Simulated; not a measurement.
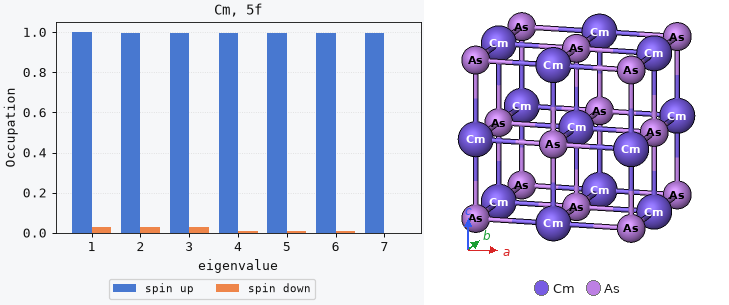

Eigenvalues of the local occupation matrix of the f shell (Löwdin-orthogonalised atomic projectors). The structure is drawn too.

System: CmAs, space group Fm-3m (No. 225), 2 atoms in the cell, rocksalt type.

```
Cm As
1.0
     0.00000    2.97048    2.97048
     2.97048    0.00000    2.97048
     2.97048    2.97048    0.00000
Cm As
1 1
Direct
  0.50000 0.50000 0.50000
  0.00000 0.00000 0.00000
```

Level of theory: DFT PBE+U, scalar-relativistic, plane waves, PAW, Ueff = 2 eV on Cm f, spin-polarised, 6×6×6 k mesh, 420 eV cutoff.

How many states of the shell are filled, counting eigenvalues over 0.6?

Counting eigenvalues over 0.6 as filled, Cm has 7 filled f states (f⁷), 7 up and 0 down; the eigenvalues sum to 7.1.

The run may have settled in a state above the lowest, so this need not be the ground state. Spin-orbit coupling is left out, which matters for Cm.

The PBE+U single point behind this (2 atoms in its input) needed 1.6 s (wall time) on 4 threads of Arm Neoverse V2, with a peak memory of 0.39 GiB. The host was shared with other jobs. The program was a development build.
